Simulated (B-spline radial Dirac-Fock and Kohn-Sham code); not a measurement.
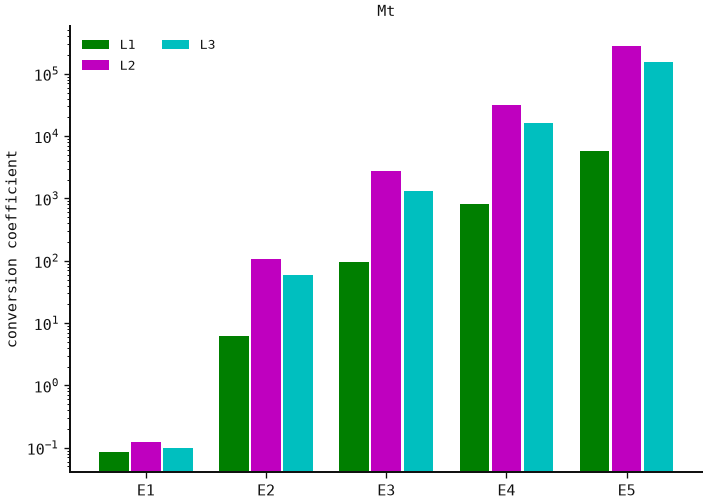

Internal conversion coefficients by shell for electric multipoles at a transition energy of 74.3 keV (K and L shells). Species: meitnerium (Z = 109). The calculation used a Dirac–Hartree–Slater potential of the neutral atom, no hole, surface-current nucleus (a B-spline radial code).

Question: How does the sum of the shells shown change with multipole order?

Answer: From 0.306 for E1 to 441000 for E5.
